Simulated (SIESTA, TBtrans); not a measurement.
# 13 atomic layers of InAs(001), As-terminated, between W(100) leads (relaxed at zero bias, lead layers held): electron transport, part 2 of 3

A study of how the conductance of 13 atomic layers of InAs(001), As-terminated, between W(100) leads (relaxed at zero bias, lead layers held) changes with the level of theory. The current runs along the third cell vector; the first and last atoms are layers of the leads.

SIESTA 5.4.2 and TBtrans 5.4.2; PBE, numerical atomic orbitals (DZP), PseudoDojo norm-conserving files converted to PSML; other levels are named step by step (the session's first sound run).

So far. Step 2 (Relaxation with the leads held): The path lists 9 of the run's 10 geometries; the energy of the last one is missing from the table. From the first geometry to the last the energy changes by -1.37 eV. Step 3 (The electrode): SIESTA lists orbital radii in bohr. The longest on the lead's atoms, 6.68 bohr, is 3.54 Å, so two such orbitals overlap up to 7.07 Å; the nearest atoms of layers two apart are 8.26 Å apart.

## (4) Self-consistent junction, 0 V, case PBE, DZP, periodic

This step: PBE, numerical atomic orbitals (DZP), PseudoDojo norm-conserving files converted to PSML; periodic run of the junction (SIESTA 5.4.2).

System of this step: 13 atomic layers of InAs(001), As-terminated, between W(100) leads as built, then relaxed. The cell holds 39 atoms: 26 W, 7 As and 6 In. Its edges and angles: a = 4.497 Å, b = 4.497 Å, c = 40.822 Å, α = 90.0°, β = 90.0°, γ = 90.0°. Regions: left electrode layer, 8 atoms (8 W); scattering region, 23 atoms (10 W, 7 As and 6 In); right electrode layer, 8 atoms (8 W). The structure's axis is c.

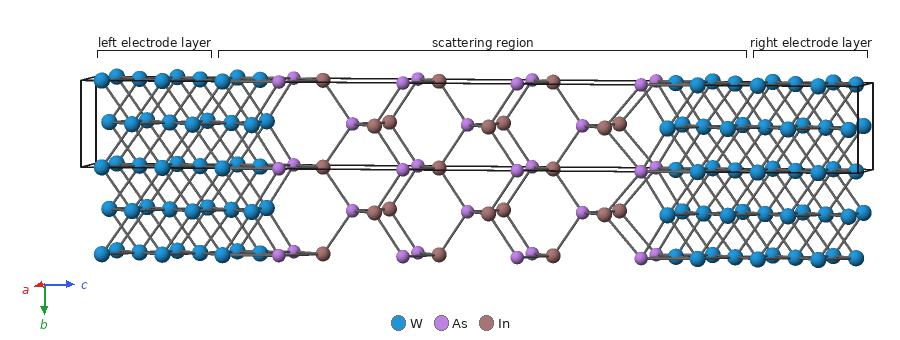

The cell of this step (tungsten blue, arsenic purple, indium brown). 1×2×1 cells are drawn. Some periodic images of atoms are drawn too.

The junction runs as a periodic cell, and its Hamiltonian is saved for the transmission.

File DEV.fdf:

```
SystemLabel DEV
NumberOfAtoms 39
NumberOfSpecies 3
%block ChemicalSpeciesLabel
  1 74 W
  2 33 As
  3 49 In
%endblock ChemicalSpeciesLabel
LatticeConstant 1.0 Ang
%block LatticeVectors
  4.497199 0.000000 0.000000
  0.000000 4.497199 0.000000
  0.000000 0.000000 40.821923
%endblock LatticeVectors
AtomicCoordinatesFormat Ang
%block AtomicCoordinatesAndAtomicSpecies
  0.000000 0.000000 0.795000 1
  2.248600 2.248600 0.795000 1
  2.248600 0.000000 2.385000 1
  0.000000 2.248600 2.385000 1
  0.000000 0.000000 3.975000 1
  2.248600 2.248600 3.975000 1
  2.248600 0.000000 5.565000 1
  0.000000 2.248600 5.565000 1
  0.000000 0.000000 7.135157 1
  2.248600 2.248600 7.211885 1
  2.248600 0.000000 8.717533 1
  0.000000 2.248600 8.670411 1
  0.000000 0.000000 10.094209 2
  2.248600 0.000000 12.022625 3
  2.248600 2.248600 13.574652 2
  0.000000 2.248600 15.120085 3
  0.000000 0.000000 16.613853 2
  2.248600 0.000000 18.118808 3
  2.248599 2.248600 19.615744 2
  -0.000001 2.248599 21.113188 3
  0.000000 -0.000000 22.618221 2
  2.248600 0.000000 24.111724 3
  2.248600 2.248600 25.656385 2
  -0.000000 2.248600 27.206660 3
  0.000002 0.000000 29.130426 2
  2.248602 -0.000000 30.561372 1
  0.000001 2.248600 30.512865 1
  -0.000004 -0.000004 32.099280 1
  2.248601 2.248600 32.020764 1
  2.248600 0.000000 33.676568 1
  0.000001 2.248600 33.682273 1
  0.000000 0.000000 35.256923 1
  2.248600 2.248600 35.256923 1
  2.248600 0.000000 36.846923 1
  0.000000 2.248600 36.846923 1
  0.000000 0.000000 38.436923 1
  2.248600 2.248600 38.436923 1
  2.248600 0.000000 40.026923 1
  0.000000 2.248600 40.026923 1
%endblock AtomicCoordinatesAndAtomicSpecies
XC.Functional GGA
XC.Authors PBE
PAO.BasisSize DZP
PAO.EnergyShift 0.01 Ry
PAO.SplitNorm 0.15
Mesh.Cutoff 300 Ry
ElectronicTemperature 300 K
Spin non-polarized
MaxSCFIterations 200
SCF.MustConverge true
SCF.DM.Tolerance 0.0001
SCF.H.Tolerance 0.001 eV
SCF.Mixer.Method Pulay
SCF.Mixer.Weight 0.05
SCF.Mixer.History 10
WriteMullikenPop 1
%block kgrid.MonkhorstPack
  6 0 0 0.0
  0 6 0 0.0
  0 0 2 0.0
%endblock kgrid.MonkhorstPack
%block TS.Elecs
  Left
  Right
%endblock TS.Elecs
%block TS.Elec.Left
  HS ELEC.TSHS
  DM-init bulk
  chemical-potential Left
  semi-inf-direction -A3
  electrode-position 1
  bulk true
  Eta 0.0001 eV
  Out-of-core true
  tbt.Out-of-core false
%endblock TS.Elec.Left
%block TS.Elec.Right
  HS ELEC.TSHS
  DM-init bulk
  chemical-potential Right
  semi-inf-direction +A3
  electrode-position end -1
  bulk true
  Eta 0.0001 eV
  Out-of-core true
  tbt.Out-of-core false
%endblock TS.Elec.Right
%block TS.ChemPots
  Left
  Right
%endblock TS.ChemPots
%block TS.ChemPot.Left
  mu V/2
  contour.eq
    begin
      C-Left
      T-Left
    end
%endblock TS.ChemPot.Left
%block TS.Contour.C-Left
  part circle
  from -100.0 eV + V/2 to -10 kT + V/2
  points 40
  method g-legendre
%endblock TS.Contour.C-Left
%block TS.Contour.T-Left
  part tail
  from prev to inf
  points 10
  method g-fermi
%endblock TS.Contour.T-Left
%block TS.ChemPot.Right
  mu -V/2
  contour.eq
    begin
      C-Right
      T-Right
    end
%endblock TS.ChemPot.Right
%block TS.Contour.C-Right
  part circle
  from -100.0 eV - V/2 to -10 kT - V/2
  points 40
  method g-legendre
%endblock TS.Contour.C-Right
%block TS.Contour.T-Right
  part tail
  from prev to inf
  points 10
  method g-fermi
%endblock TS.Contour.T-Right
TS.Elecs.Neglect.Principal true
TS.Contours.Eq.Pole 2.5 eV
%block TS.Contours.nEq
  neq
%endblock TS.Contours.nEq
%block TS.Contour.nEq.neq
  part line
  from -|V|/2 - 5 kT to |V|/2 + 5 kT
  delta 0.02 eV
  method mid-rule
%endblock TS.Contour.nEq.neq
Diag.ParallelOverK true
SaveElectrostaticPotential true
DM.UseSaveDM true
SolutionMethod diagon
TS.HS.Save true
```

Launch:

```bash
OMP_NUM_THREADS=1 mpirun -n 4 siesta DEV.fdf > periodic.scf0.out
```

What it wrote:

```text
[set-up: chosen lines alone; mixer, timer, moment and ruler lines and repeats of a warning are left out throughout]
                           *  WELCOME TO SIESTA  *
reinit: Reading from file DEV.fdf
reinit: System Label: DEV
Semicore shell(s) with  8 electrons included in the valence for W
Semicore shell(s) with 10 electrons included in the valence for As
Semicore shell(s) with 10 electrons included in the valence for In
# WARNING: This information might be incomplete!
siesta: System type = bulk
initatomlists: Number of atoms, orbitals, and projectors:     39   728  1066
redata: Spin configuration                          = none
redata: Mesh Cutoff                                 =   300.0000 Ry
redata: Max. number of SCF Iter                     =      200
Total number of electrons:   547.000000
siesta: k-grid: Number of k-points = 46
Attempting to read DM from file... Failed...
InitMesh: MESH = 48 x 48 x 432 = 995328
InitMesh: Mesh cutoff (required, used) =   300.000   309.516 Ry
[...]
iscf     Eharris(eV)        E_KS(eV)     FreeEng(eV)     dDmax    Ef(eV) dHmax(eV)
   scf:    1   -84255.773000   -84551.168864   -84551.195304  1.383883 -2.342422 67.172654
   scf:    2   -70398.436989   -80332.780351   -80332.854901  0.740563 -3.310647435.644381
   scf:    3   -83856.901247   -84630.493823   -84630.521490  0.805424 -2.611026 45.715370
   scf:    4   -84656.840643   -84650.751806   -84650.779235  0.090146 -2.638134 29.750014
   scf:    5   -84661.071681   -84658.522574   -84658.548324  0.043846 -2.654333 23.589924
   scf:    6   -84675.665722   -84668.669272   -84668.703344  0.047511 -2.781474 11.493830
   scf:    7   -84677.326079   -84674.572519   -84674.609846  0.089950 -2.963201  5.393757
   scf:    8   -84682.282812   -84679.103222   -84679.137459  0.158753 -3.196703  6.153208
   scf:    9   -84678.592080   -84679.032545   -84679.065107  0.043497 -3.280938  8.100411
   scf:   10   -84680.881321   -84680.157608   -84680.191309  0.023296 -3.300667  4.405267
   scf:   11   -84675.568372   -84679.454380   -84679.487633  0.053650 -3.285129  7.051383
   scf:   12   -84681.074292   -84680.463933   -84680.498719  0.018379 -3.294716  3.151755
   scf:   13   -84680.804090   -84680.690620   -84680.725549  0.010266 -3.313868  1.068938
   scf:   14   -84680.291836   -84680.611575   -84680.646364  0.016100 -3.332840  2.153225
   scf:   15   -84680.744660   -84680.724702   -84680.759787  0.007849 -3.328593  0.288784
   scf:   16   -84680.727553   -84680.726494   -84680.761682  0.001132 -3.329634  0.145054
   scf:   17   -84680.727579   -84680.727156   -84680.762378  0.000968 -3.330229  0.076202
   scf:   18   -84680.727485   -84680.727361   -84680.762634  0.000701 -3.330160  0.035306
   scf:   19   -84680.727535   -84680.727455   -84680.762751  0.000422 -3.329817  0.032299
   scf:   20   -84680.727535   -84680.727504   -84680.762826  0.000471 -3.329326  0.027135
   scf:   21   -84680.727548   -84680.727527   -84680.762864  0.000263 -3.329293  0.020067
   scf:   22   -84680.727637   -84680.727588   -84680.762943  0.000651 -3.329549  0.011133
   scf:   23   -84680.727615   -84680.727605   -84680.762967  0.000382 -3.329707  0.006150
   scf:   24   -84680.727612   -84680.727609   -84680.762970  0.000056 -3.329675  0.004817
   scf:   25   -84680.727616   -84680.727613   -84680.762972  0.000043 -3.329659  0.004669
   scf:   26   -84680.727621   -84680.727617   -84680.762974  0.000093 -3.329663  0.003122
   scf:   27   -84680.727619   -84680.727618   -84680.762974  0.000053 -3.329675  0.002202
   scf:   28   -84680.727619   -84680.727619   -84680.762974  0.000032 -3.329671  0.001645
   scf:   29   -84680.727621   -84680.727620   -84680.762975  0.000060 -3.329634  0.000907
SCF Convergence by DM+H criterion
max |DM_out - DM_in|         :     0.0000596968
max |H_out - H_in|      (eV) :     0.0009070718
SCF cycle converged after 29 iterations
[...]
siesta: E_KS(eV) =           -84680.7276
[...]
Max    0.399529    constrained
[...]
siesta: Final energy (eV):
siesta:  Band Struct. =  -15804.915331
siesta:       Kinetic =   35696.602421
siesta:       Hartree =  131476.239028
siesta:         Edftu =       0.000000
siesta:       Eso     =       0.000000
siesta:    Ext. field =       0.000000
siesta:         Exch. =  -18287.335536
siesta:         Corr. =   -1217.991267
siesta:     Bulk bias =       0.000000
siesta:   Exch.-corr. =  -19505.326804
siesta:  Ion-electron = -301456.960943
siesta:       Ion-ion =   69108.718678
siesta:       Ekinion =       0.000000
siesta: D3 dispersion =       0.000000
siesta:         Total =  -84680.727620
siesta:         Fermi =      -3.329634
[...]
WARNING: BASIS_ENTHALPY and BASIS_HARRIS_ENTHALPY files are deprecated. They will be removed in future releases.
[...]
Job completed
Job completed
```

Elapsed: 10 min, on 4 MPI ranks of Arm Neoverse V1, shared host; peak memory 1.8 GiB.

Numbers from this step:

```
free energy  : -84680.7630 eV
Fermi energy : -3.330 eV
orbitals     : 728
lead step    : 0.05778 eV
```

This run is periodic; the leads' self-energies come in only at the next step. Counted from each run's Fermi level, the end layer's on-site energies lie 0.058 eV from those of the bulk electrode, a step that scatters a little. The largest force on an atom between the electrode layers is 0.36 eV/Å.

## (5) T(E) at 0 V, case PBE, DZP, periodic

This step: PBE, numerical atomic orbitals (DZP), PseudoDojo norm-conserving files converted to PSML; Hamiltonian of the periodic cell between leads' self-energies (TBtrans 5.4.2).

T(E) comes from the Green function of the saved Hamiltonian with both leads attached, energy by energy.

File TBT.fdf:

```
TS.Voltage 0 eV
TBT.HS DEV.TSHS
%block TBT.k
  12 0 0 0.0
  0 12 0 0.0
  0 0 1 0.0
%endblock TBT.k
%block TBT.Contour.line
  from -1.02 eV to 1.02 eV
  delta 0.04 eV
  method mid-rule
%endblock TBT.Contour.line
TBT.T.Bulk true
TBT.DOS.Gf true
TBT.T.Eig 0
TBT.Elecs.Eta 0.0001 eV
%include DEV.fdf
```

Launch:

```bash
OMP_NUM_THREADS=1 mpirun -n 4 tbtrans TBT.fdf > periodic.tbt0.out
```

What it wrote:

```text
[set-up: chosen lines alone; mixer, timer, moment and ruler lines and repeats of a warning are left out throughout]
                           *  WELCOME TO TBtrans  *
reinit: Reading from file TBT.fdf
reinit: System Label: DEV
tbt: Number of transport k-points = 74
tbt: Electronic temperature (reference)             =  300.0000 K
tbt: No applied bias
tbt:           >> Electrodes <<
tbt: >> Left
tbt:   Chemical shift                               =    0.000000 eV
tbt:   Electronic temperature                       =  300.000000 K
tbt:   Electrode self-energy imaginary Eta          =  0.1000E-03 eV
tbt: >> Right
tbt:   Chemical shift                               =    0.000000 eV
tbt:   Electronic temperature                       =  300.000000 K
tbt:   Electrode self-energy imaginary Eta          =  0.1000E-03 eV
ts:              >> TBtrans contour <<
 Left principal cell is perfect!
 Right principal cell is perfect!
Region (23): [A]-device
  [ 9 -- 31 ]
  [ 1 -- 8 ]
  [ 9 -- 14 ]
  [ 32 -- 39 ]
  [ 24 -- 31 ]
Region (5): [TRI] device region
tbt: [memory] sum of electrode and sparse: 22.047 MB
tbt: Estimated file size of DEV.TBT.nc: 10.534 MB
[...]
Currents (ensure entire Fermi function window):
Left -> Right, V [V] / I [A]:  0.00000     V /  0.00000     A
Left -> Right, V [V] / P [W]:  0.00000     V /  0.00000     W
```

The job ended after 6.6 min (4 MPI ranks; peak memory 0.27 GiB).

Numbers from this step:

* transmission at the Fermi level: 0.05892
* open channels of the lead: 2.568
* conductance: 0.06443 G₀
* conductance per area: 2.47e13 S/m²

One spin. Transmission against energy, zero at the Fermi level:

| energy (eV) | transmission |
| --- | --- |
| -1.000 | 0.0111 |
| -0.920 | 0.0545 |
| -0.880 | 0.00533 |
| -0.760 | 0.00109 |
| -0.640 | 0.00160 |
| -0.520 | 0.0148 |
| -0.440 | 0.0424 |
| -0.400 | 0.00533 |
| -0.280 | 0.0392 |
| -0.160 | 0.0528 |
| -0.080 | 0.0852 |
| -0.040 | 0.0810 |
| 0.000 | 0.0589 |
| 0.040 | 0.0712 |
| 0.160 | 0.0185 |
| 0.280 | 0.0170 |
| 0.400 | 0.0212 |
| 0.520 | 0.0435 |
| 0.640 | 0.0593 |
| 0.760 | 0.111 |
| 0.880 | 0.158 |
| 1.000 | 0.256 |

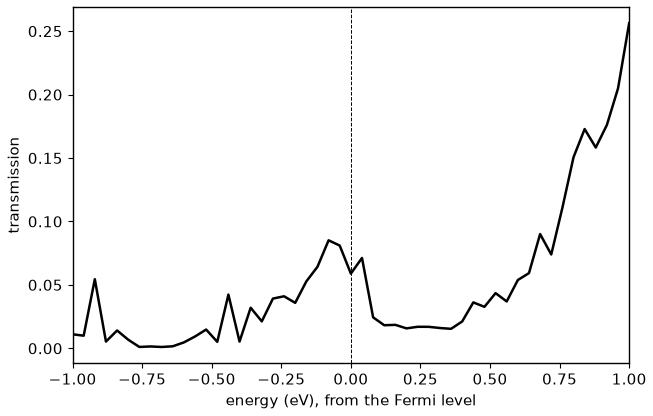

Transmission against energy.

At the mean Fermi level; k in fractions of b1, b2. Transmission by k, the first 40 of 74 rows:

```csv
k1,k2,weight,t
-0.4167,0,0.01389,0.008326
-0.3333,0,0.01389,0.1729
-0.25,0,0.01389,0.05881
-0.1667,0,0.01389,0.031
-0.08333,0,0.01389,0.1789
0,0,0.006944,1.96e-5
0.5,0,0.006944,5.74e-8
-0.4167,0.08333,0.01389,4.90e-4
-0.3333,0.08333,0.01389,0.02751
-0.25,0.08333,0.01389,0.03607
-0.1667,0.08333,0.01389,0.5878
-0.08333,0.08333,0.01389,0.198
0,0.08333,0.01389,0.2061
0.08333,0.08333,0.01389,0.198
0.1667,0.08333,0.01389,0.5878
0.25,0.08333,0.01389,0.03607
0.3333,0.08333,0.01389,0.02751
0.4167,0.08333,0.01389,4.90e-4
0.5,0.08333,0.01389,4.66e-9
-0.4167,0.1667,0.01389,6.38e-6
-0.3333,0.1667,0.01389,1.28e-5
-0.25,0.1667,0.01389,8.81e-6
-0.1667,0.1667,0.01389,0.03926
-0.08333,0.1667,0.01389,0.6586
0,0.1667,0.01389,0.02952
0.08333,0.1667,0.01389,0.6586
0.1667,0.1667,0.01389,0.03926
0.25,0.1667,0.01389,8.81e-6
0.3333,0.1667,0.01389,1.28e-5
0.4167,0.1667,0.01389,6.38e-6
0.5,0.1667,0.01389,4.74e-12
-0.4167,0.25,0.01389,1.16e-5
-0.3333,0.25,0.01389,2.77e-6
-0.25,0.25,0.01389,5.18e-7
-0.1667,0.25,0.01389,1.28e-5
-0.08333,0.25,0.01389,0.06458
0,0.25,0.01389,0.08489
0.08333,0.25,0.01389,0.06458
0.1667,0.25,0.01389,1.28e-5
0.25,0.25,0.01389,5.18e-7
```

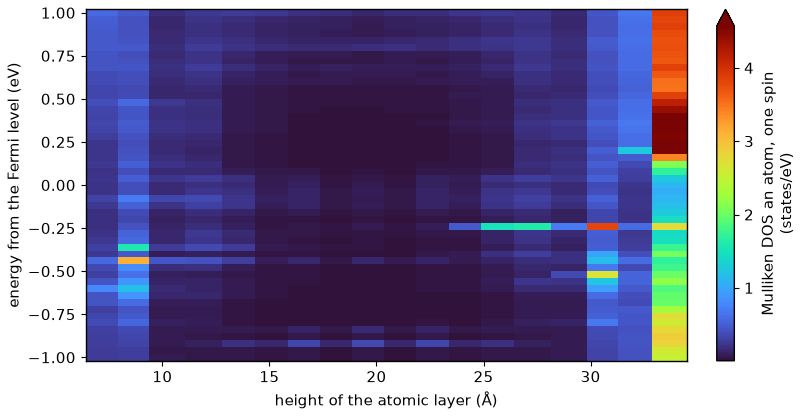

Mulliken DOS an atom, one spin over height of the atomic layer and energy from the Fermi level.

One spin. Open channels of the lead against energy, zero at the Fermi level:

```
energy (eV)  open channels of the lead
     -1.000                       2.68
     -0.880                       2.65
     -0.760                       2.49
     -0.640                       2.43
     -0.520                       2.49
     -0.400                       2.29
     -0.280                       2.18
     -0.160                       2.37
     -0.040                       2.33
      0.000                       2.57
      0.040                       2.60
      0.160                       2.85
      0.280                       3.21
      0.400                       3.37
      0.520                       3.62
      0.640                       3.82
      0.760                       4.33
      0.880                       4.61
      1.000                       4.69
```

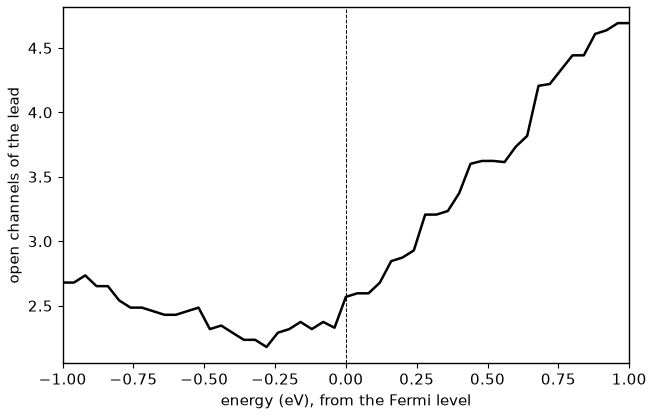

Open channels of the lead against energy.

The density of states, device has structure finer than the step of the table below, so its rows give means over 0.1 eV, whole bins alone (the curve runs from -1 to 1 eV). Peaks (eV: height): -0.52: 13.2, -0.44: 16.5, -0.24: 20.5, 0.20: 29.3.

One spin; device region. The density of states, device by energy, zero at the Fermi level; means over each step:

```csv
energy (eV),"density of states, device (states/eV)"
-0.9,9.56
-0.8,9.54
-0.7,8.54
-0.6,10.7
-0.5,11.9
-0.4,11.3
-0.3,9.65
-0.2,9.66
-0.1,7.10
0.0,6.57
0.1,8.16
0.2,19.0
0.3,14.0
0.4,14.1
0.5,12.7
0.6,11.8
0.7,12.7
0.8,13.4
0.9,13.2
```

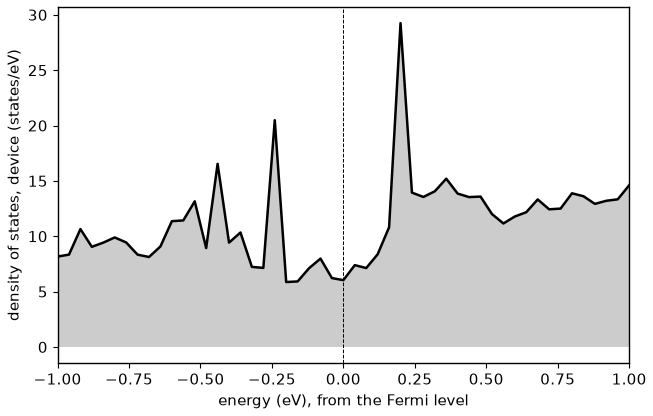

Density of states, device against energy.

The conductance is 0.0644 G0. The layers next to the electrodes carry up to 6.3 times the density of states of their neighbours, as a mean over the energy window, which a clean join to the bulk electrodes would not give, so these densities of states aren't the junction's own. In two junctions of this kind that were run again with their own Hamiltonian in the electrode layers, the excess vanished and the conductance moved by 4 and 5 % (one of them with a smaller broadening too); single k-points can move more. By hand: With G0 = 2e²/h = 77.48 µS, G = 0.0644 × 77.48 µS = 4.99 µS, a resistance of 200 kΩ a cell. Per area that is a resistance of 0.0405 Ω µm².

## (6) Self-consistent junction, 0 V, case basis SZP

This step: PBE, numerical atomic orbitals (SZP), PseudoDojo norm-conserving files converted to PSML; periodic run of the junction (SIESTA 5.4.2).

Changed here: basis SZP. A smaller basis is cheaper as a rule and a larger one more complete; the conductance shows what that is worth. The electrode was run again at this level first.

DEV.fdf: that of step 4 with these lines changed.

```diff
@@ -58,3 +58,3 @@
 XC.Authors PBE
-PAO.BasisSize DZP
+PAO.BasisSize SZP
 PAO.EnergyShift 0.01 Ry
```

Launch:

```bash
OMP_NUM_THREADS=1 mpirun -n 4 siesta DEV.fdf > szp.scf0.out
```

What it wrote:

```text
[...]
initatomlists: Number of atoms, orbitals, and projectors:     39   520  1066
siesta: k-grid: Number of k-points = 46
Attempting to read DM from file... Failed...
InitMesh: MESH = 48 x 48 x 432 = 995328
[...]
iscf     Eharris(eV)        E_KS(eV)     FreeEng(eV)     dDmax    Ef(eV) dHmax(eV)
[...]
scf:   25   -84674.285667   -84674.285661   -84674.316201  0.000129 -3.307142  0.003184
   scf:   26   -84674.285667   -84674.285664   -84674.316202  0.000076 -3.307098  0.001582
   scf:   27   -84674.285668   -84674.285666   -84674.316203  0.000042 -3.307072  0.001050
   scf:   28   -84674.285672   -84674.285669   -84674.316203  0.000019 -3.307064  0.000735
[...]
SCF Convergence by DM+H criterion
max |DM_out - DM_in|         :     0.0000193509
max |H_out - H_in|      (eV) :     0.0007349330
SCF cycle converged after 28 iterations
siesta:         Total =  -84674.285669
siesta:         Fermi =      -3.307064
Job completed
```

The job ended after 4.1 min (4 MPI ranks; peak memory 1.4 GiB).

Numbers from this step:

```
free energy  : -84674.3162 eV
Fermi energy : -3.307 eV
orbitals     : 520
lead step    : 0.06007 eV
```

Counted from each run's Fermi level, the end layer's on-site energies lie 0.060 eV from those of the bulk electrode, a step that scatters a little. The largest force on an atom between the electrode layers is 0.43 eV/Å.

(Part 2 of 3 ends here.)

[Logs are printed without paths, hosts, clocks, repeated set-up lines and the standing remarks that a program may print on its own settings, such as how far it seeks lower states.]

[Hosts, paths, dates, database ids (printed as entryN), source tags and the programs' standing remarks are cut or masked in the printed files.]

[The hand estimate by Mott's formula is printed only where it lies within 25 % of the full integral.]
